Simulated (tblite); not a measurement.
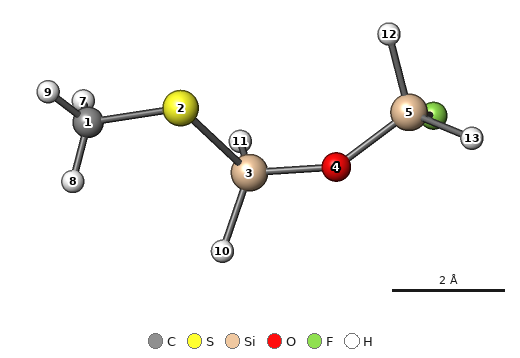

*The starting structure (ball-and-stick view, seen at a tilt; atoms are numbered from 1 in the order of the input).*

**Geometry relaxation, with input and output: CH7FOSSi2**

System: CH7FOSSi2.
Method: GFN2-xTB geometry optimisation, gas phase (tblite 0.8.0).

## Input
```
{"job": {"xc": "GFN2-xTB", "basis": "xTB", "kind": "relax"}, "charge": 0, "multiplicity": 1}
C     -2.848900     0.468600    -0.061400
S     -1.238000     1.056100     0.461000
Si    -0.017500    -0.718300     0.359900
O      1.489200    -0.334900     0.866500
Si     2.888300     0.244900     0.241500
F      3.441400    -0.826500    -0.821000
H     -2.815300     0.085600    -1.085700
H     -3.223500    -0.303900     0.614100
H     -3.556900     1.304400    -0.038300
H     -0.633000    -1.745300     1.239900
H     -0.015900    -1.194200    -1.047000
H      2.637400     1.526900    -0.462600
H      3.888300     0.437000     1.318800
```

The first line tells a small driver script what to run in tblite; the rest is the geometry in Å.

Run as:
```bash
OMP_NUM_THREADS=1 python <driver script> task.json out
```

## Log
```
step      E/eV     max force
  0    -582.63404    0.944
  1    -582.68253    0.541
  2    -582.71818    0.372
  3    -582.73182    0.383
  4    -582.74977    0.337
  5    -582.76043    0.303
  6    -582.77458    0.261
  7    -582.78489    0.255
  8    -582.79201    0.222
  9    -582.79653    0.199
 10    -582.80111    0.178
 11    -582.80586    0.225
 12    -582.80946    0.190
 13    -582.81144    0.098
 14    -582.81249    0.081
 15    -582.81332    0.104
 16    -582.81430    0.146
 17    -582.81567    0.149
 18    -582.81747    0.100
 19    -582.81912    0.092
 20    -582.82012    0.072
 21    -582.82070    0.058
 22    -582.82131    0.069
 23    -582.82229    0.098
 24    -582.82359    0.117
 25    -582.82479    0.101
 26    -582.82556    0.077
 27    -582.82607    0.069
 28    -582.82656    0.064
 29    -582.82713    0.067
 30    -582.82771    0.063
 31    -582.82819    0.076
 32    -582.82860    0.065
 33    -582.82902    0.051
 34    -582.82945    0.059
 35    -582.82982    0.057
 36    -582.83004    0.039
 37    -582.83004    0.039
 38    -582.83012    0.027
 39    -582.83035    0.033
 40    -582.83046    0.041
 41    -582.83064    0.043
 42    -582.83073    0.035
 43    -582.83082    0.029
 44    -582.83089    0.027
 45    -582.83098    0.028
 46    -582.83107    0.027
 47    -582.83115    0.031
 48    -582.83123    0.030
 49    -582.83132    0.043
 50    -582.83143    0.042
 51    -582.83152    0.025
 52    -582.83158    0.019
 53    -582.83162    0.023
 54    -582.83168    0.039
 55    -582.83178    0.049
 56    -582.83191    0.044
 57    -582.83202    0.028
 58    -582.83210    0.025
 59    -582.83216    0.030
 60    -582.83224    0.035
 61    -582.83233    0.035
 62    -582.83243    0.028
 63    -582.83250    0.021
 64    -582.83259    0.034
 65    -582.83270    0.044
 66    -582.83283    0.039
 67    -582.83293    0.022
 68    -582.83300    0.020
 69    -582.83306    0.021
 70    -582.83315    0.034
 71    -582.83327    0.039
 72    -582.83337    0.030
 73    -582.83346    0.021
 74    -582.83353    0.020
 75    -582.83360    0.029
 76    -582.83368    0.033
 77    -582.83377    0.029
 78    -582.83386    0.029
 79    -582.83397    0.027
 80    -582.83406    0.024
 81    -582.83411    0.016
 82    -582.83416    0.018
 83    -582.83422    0.026
 84    -582.83430    0.028
 85    -582.83440    0.025
 86    -582.83447    0.016
 87    -582.83449    0.008
 88    -582.83450    0.013
 89    -582.83451    0.010
 90    -582.83452    0.007
 91    -582.83453    0.008
 92    -582.83454    0.008
 93    -582.83455    0.008
 94    -582.83455    0.004
 95    -582.83455    0.005
 96    -582.83456    0.005
 97    -582.83456    0.006
 98    -582.83457    0.007
 99    -582.83457    0.006
100    -582.83457    0.006
101    -582.83457    0.005
102    -582.83458    0.006
103    -582.83458    0.007
104    -582.83459    0.007
105    -582.83460    0.008
106    -582.83461    0.014
107    -582.83463    0.021
108    -582.83467    0.024
109    -582.83471    0.020
110    -582.83473    0.011
111    -582.83474    0.005
112    -582.83474    0.008
113    -582.83474    0.007
114    -582.83475    0.004
115    -582.83475    0.003
```

## Trajectory as extended XYZ (Å, eV, eV/Å), 8 of the 12 frames kept, from step=0 to step=115
```
13
Properties=species:S:1:pos:R:3:forces:R:3 step=0 energy=-582.63404
C    -2.8489    0.4686   -0.0614   -0.8360  -0.3120  -0.3080
S    -1.2380    1.0561    0.4610    0.6690   0.1730   0.1870
Si   -0.0175   -0.7183    0.3599   -0.3480  -0.2490  -0.1610
O     1.4892   -0.3349    0.8665    0.0780  -0.0070  -0.5030
Si    2.8883    0.2449    0.2415   -0.0210   0.7540   0.3690
F     3.4414   -0.8265   -0.8210   -0.1620   0.1290   0.2070
H    -2.8153    0.0856   -1.0857    0.0880   0.0120   0.2340
H    -3.2235   -0.3039    0.6141    0.1660   0.0530  -0.1090
H    -3.5569    1.3044   -0.0383    0.3410  -0.0910   0.0550
H    -0.6330   -1.7453    1.2399    0.4590   0.3760  -0.1460
H    -0.0159   -1.1942   -1.0470    0.0710   0.1760   0.4140
H     2.6374    1.5269   -0.4626    0.0340  -0.6260   0.1130
H     3.8883    0.4370    1.3188   -0.5370  -0.3890  -0.3520
13
Properties=species:S:1:pos:R:3:forces:R:3 step=20 energy=-582.82012
C    -2.8282    0.4513   -0.0617    0.0430   0.0280   0.0190
S    -1.2022    1.0943    0.4576   -0.0210  -0.0360   0.0060
Si   -0.0646   -0.7035    0.3221    0.0260   0.0010  -0.0130
O     1.4455   -0.3070    0.7335    0.0040  -0.0040  -0.0290
Si    2.8581    0.2939    0.2410   -0.0150   0.0120   0.0060
F     3.4335   -0.7729   -0.8133    0.0250   0.0310   0.0600
H    -2.7622    0.0620   -1.0720   -0.0030  -0.0210   0.0100
H    -3.1491   -0.3223    0.6277   -0.0070  -0.0070  -0.0170
H    -3.5167    1.2876   -0.0310   -0.0340   0.0030   0.0010
H    -0.4547   -1.6935    1.3129   -0.0370   0.0230   0.0440
H    -0.1136   -1.1917   -1.0481   -0.0400  -0.0120  -0.0470
H     2.6704    1.5147   -0.5153    0.0380   0.0090   0.0070
H     3.6793    0.2875    1.4322    0.0200  -0.0270  -0.0470
13
Properties=species:S:1:pos:R:3:forces:R:3 step=31 energy=-582.82819
C    -2.8290    0.4409   -0.0565   -0.0060   0.0300   0.0000
S    -1.2103    1.0975    0.4616   -0.0170   0.0150  -0.0010
Si   -0.0848   -0.7052    0.3080   -0.0010   0.0050   0.0000
O     1.4409   -0.3092    0.6492    0.0160   0.0010  -0.0140
Si    2.8740    0.3035    0.2392    0.0250   0.0000  -0.0020
F     3.4967   -0.7508   -0.7980    0.0270  -0.0050  -0.0110
H    -2.7526    0.0513   -1.0674   -0.0350  -0.0280   0.0610
H    -3.1441   -0.3334    0.6372   -0.0020   0.0220  -0.0690
H    -3.5275    1.2704   -0.0327   -0.0130  -0.0180   0.0090
H    -0.4677   -1.6522    1.3457    0.0150   0.0090  -0.0040
H    -0.2142   -1.2141   -1.0521    0.0160  -0.0080   0.0090
H     2.7468    1.5452   -0.4968   -0.0160  -0.0170   0.0190
H     3.6673    0.2566    1.4481   -0.0100  -0.0080   0.0030
13
Properties=species:S:1:pos:R:3:forces:R:3 step=52 energy=-582.83158
C    -2.8522    0.4425   -0.0543    0.0170   0.0060   0.0070
S    -1.2242    1.1015    0.4352    0.0060  -0.0060   0.0010
Si   -0.0849   -0.6979    0.2994    0.0020   0.0040  -0.0080
O     1.4504   -0.3110    0.6053   -0.0030   0.0010  -0.0050
Si    2.8975    0.2962    0.2396   -0.0080   0.0050   0.0000
F     3.5538   -0.7361   -0.7995   -0.0040  -0.0010   0.0150
H    -2.7952    0.0404   -1.0604   -0.0100  -0.0010   0.0040
H    -3.1602   -0.3285    0.6442    0.0010   0.0040   0.0030
H    -3.5493    1.2725   -0.0238   -0.0060  -0.0080  -0.0020
H    -0.4479   -1.6272    1.3598   -0.0050   0.0060  -0.0020
H    -0.2212   -1.2282   -1.0507   -0.0030  -0.0150  -0.0090
H     2.7704    1.5473   -0.4775    0.0100   0.0110   0.0030
H     3.6588    0.2291    1.4682    0.0020  -0.0060  -0.0060
13
Properties=species:S:1:pos:R:3:forces:R:3 step=62 energy=-582.83243
C    -2.8637    0.4439   -0.0484    0.0270  -0.0040   0.0070
S    -1.2229    1.0990    0.4039    0.0020  -0.0090  -0.0120
Si   -0.0830   -0.7023    0.2803    0.0000   0.0210   0.0060
O     1.4489   -0.3016    0.5881   -0.0010   0.0020  -0.0090
Si    2.9035    0.3009    0.2451   -0.0050  -0.0100  -0.0010
F     3.5656   -0.7341   -0.7875   -0.0030   0.0080  -0.0060
H    -2.8278    0.0315   -1.0513   -0.0090   0.0100  -0.0040
H    -3.1621   -0.3205    0.6613    0.0020   0.0070   0.0140
H    -3.5559    1.2781   -0.0112    0.0020  -0.0190  -0.0070
H    -0.4489   -1.6147    1.3543   -0.0030  -0.0030  -0.0050
H    -0.2106   -1.2558   -1.0621   -0.0040   0.0030   0.0050
H     2.7922    1.5599   -0.4623    0.0070  -0.0090   0.0060
H     3.6605    0.2163    1.4755   -0.0150   0.0040   0.0050
13
Properties=species:S:1:pos:R:3:forces:R:3 step=83 energy=-582.83422
C    -2.8696    0.4357   -0.0292   -0.0200  -0.0010  -0.0040
S    -1.2128    1.1198    0.2956    0.0030   0.0020   0.0100
Si   -0.0882   -0.6918    0.2340    0.0070  -0.0140  -0.0040
O     1.4438   -0.2934    0.5361    0.0030  -0.0010  -0.0040
Si    2.9149    0.3001    0.2593    0.0020  -0.0020   0.0010
F     3.5998   -0.7156   -0.7770    0.0060  -0.0040   0.0000
H    -2.8931   -0.0141   -1.0164    0.0010  -0.0060   0.0040
H    -3.1198   -0.3007    0.7277    0.0130   0.0040  -0.0010
H    -3.5671    1.2646    0.0164   -0.0090   0.0030  -0.0040
H    -0.4684   -1.5682    1.3347   -0.0040   0.0140  -0.0220
H    -0.2106   -1.2877   -1.0914    0.0000   0.0050   0.0210
H     2.8475    1.5762   -0.4221   -0.0050  -0.0080   0.0120
H     3.6193    0.1757    1.5179    0.0010   0.0070  -0.0100
13
Properties=species:S:1:pos:R:3:forces:R:3 step=94 energy=-582.83455
C    -2.8721    0.4333   -0.0235   -0.0010   0.0000  -0.0010
S    -1.2134    1.1285    0.2707    0.0020  -0.0010   0.0020
Si   -0.0896   -0.6846    0.2206    0.0010  -0.0040   0.0000
O     1.4454   -0.2976    0.5208   -0.0010   0.0010   0.0010
Si    2.9196    0.2965    0.2625    0.0000   0.0010   0.0010
F     3.6161   -0.7130   -0.7718    0.0000   0.0020  -0.0010
H    -2.9056   -0.0308   -1.0037    0.0000  -0.0030  -0.0010
H    -3.1058   -0.2944    0.7466   -0.0010   0.0030   0.0030
H    -3.5742    1.2585    0.0198    0.0000   0.0000   0.0000
H    -0.4814   -1.5500    1.3245   -0.0020  -0.0010   0.0000
H    -0.2119   -1.2914   -1.0986    0.0000   0.0020  -0.0030
H     2.8530    1.5784   -0.4069    0.0010  -0.0020  -0.0010
H     3.6156    0.1670    1.5248    0.0010   0.0010   0.0010
13
Properties=species:S:1:pos:R:3:forces:R:3 step=115 energy=-582.83475
C    -2.8712    0.4341   -0.0155    0.0000   0.0000  -0.0010
S    -1.2091    1.1267    0.2662   -0.0010   0.0020   0.0000
Si   -0.0877   -0.6876    0.2091    0.0010   0.0010   0.0000
O     1.4452   -0.3039    0.5252    0.0010   0.0010  -0.0010
Si    2.9167    0.2969    0.2661    0.0000   0.0010   0.0010
F     3.6164   -0.7092   -0.7696    0.0000   0.0020   0.0020
H    -2.9020   -0.0642   -0.9788   -0.0010   0.0000   0.0000
H    -3.1152   -0.2640    0.7785    0.0010   0.0010   0.0000
H    -3.5672    1.2655   -0.0054    0.0010   0.0000  -0.0010
H    -0.4892   -1.5620    1.3022    0.0010  -0.0020   0.0010
H    -0.2001   -1.2808   -1.1172   -0.0020  -0.0010  -0.0010
H     2.8461    1.5784   -0.4039    0.0000  -0.0020   0.0010
H     3.6129    0.1706    1.5287    0.0000   0.0000  -0.0020
```

## Summary

- outcome: converged
- total energy: −582.8347 eV
- hardware: 1 CPU thread, shared host
- wall time: 0.82 s
- peak memory: 0.18 GiB

Hardware used: one thread of Intel Xeon at 2.8 GHz. The machine was shared with other jobs.
